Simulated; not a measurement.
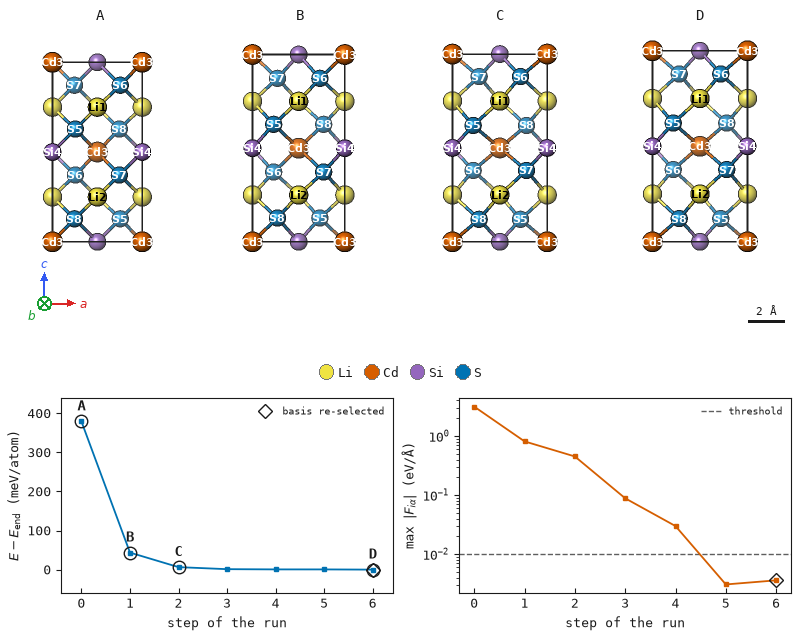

Frames of a relaxation of solid Li2CdSiS4 (built on the stannite type), marked on the history of the run. A ball-and-stick model of the conventional cell (2 times the calculation's cell), seen along the b axis. Lengths and directions refer to the drawn axes.

The calculation used an electronic-structure code, DFT, PBEsol, plane waves, PAW.

Input file:
```yaml
crystal:
  lattice:
    - [-2.5636372678, 2.5636372678, 5.1272745356]
    - [2.5636372678, -2.5636372678, 5.1272745356]
    - [2.5636372678, 2.5636372678, -5.1272745356]
  atoms:
    - { symbol: Li, position: [0.75, 0.25, 0.5] }
    - { symbol: Li, position: [0.25, 0.75, 0.5] }
    - { symbol: Cd, position: [0.0, 0.0, 0.0] }
    - { symbol: Si, position: [0.5, 0.5, 0.0] }
    - { symbol: S, position: [0.883, 0.883, 0.51] }
    - { symbol: S, position: [0.117, 0.627, 0.0] }
    - { symbol: S, position: [0.627, 0.117, 0.0] }
    - { symbol: S, position: [0.373, 0.373, 0.49] }
kpoints:
  mp_grid: { grid: [6, 6, 6] }
hamiltonian:
  xc: pbesol
scf:
  occupations: { method: fermi_dirac, width: 0.03 }
relax:
  f_tol: 0.01
  cell: {}
  max_steps: 120
```

Run as
```bash
dft run input.yaml --threads 4 --pin off --max-ram 4608MiB --backend cpu --events-out ev --progress --plain --runs-dir out
```

Describe the path.

Answer. The largest moves relative to the cell, 0.29 Å, are those of S5, S6, S7 and S8. S8 goes roughly along [3 3 −1]. Li and Si and Cd stay in place. Cell: a = b 5.127 → 5.426 Å (+5.8 %), c 10.255 → 10.912 Å (+6.4 %). Volume +19.2 %. Some distances before and after: Cd3–S5 2.209 → 2.535 Å, Li1–S5 2.203 → 2.388 Å, Si4–S5 2.268 → 2.137 Å. Among the angles between lasting bonds that change: S5–Cd3–S8 107.1° → 116.9°, Li1–S5–Si4 108.4° → 116.3°, Li1–S5–Cd3 110.5° → 102.7°. The space group stays I-42m (No. 121). Over 5 accepted moves (6 points after the start) the energy falls by 379 meV per atom. The largest force component goes from 3.1 to 0.0036 eV/Å. Pressure: 14.62 GPa at the start and 0.03 GPa at the end. The SCF was repeated once at an unchanged geometry on a basis and grid sized afresh for the cell, which shifted the energy by 0.5 meV per atom at most. Cost: 26 s on 4 threads of Arm Neoverse V1, on a shared host, peak memory 0.55 GiB. Energy changes below include the shifts from bases selected anew. From step 0 to 1: S atoms move most (0.19 Å), volume +10.4 %, energy −336 meV per atom. From step 1 to 2: S atoms move most (0.12 Å), volume +5.4 %, energy −37.2 meV per atom. From step 2 to 6: S atoms move most (0.02 Å), volume +2.4 %, energy −6.4 meV per atom.

```tsv
step	E − E(0), meV/atom	largest force component, eV/Å	pressure, GPa	volume, Å³/atom	note
0	0.00	3.1459	14.62	16.849	
1	-335.57	0.8107	2.92	18.607	
2	-372.78	0.4502	2.21	19.604	
3	-377.99	0.0880	0.29	19.980	
4	-378.59	0.0298	0.04	20.056	
5	-378.64	0.0031	0.00	20.079	
6	-379.16	0.0036	0.03	20.079	same geometry, new basis
```
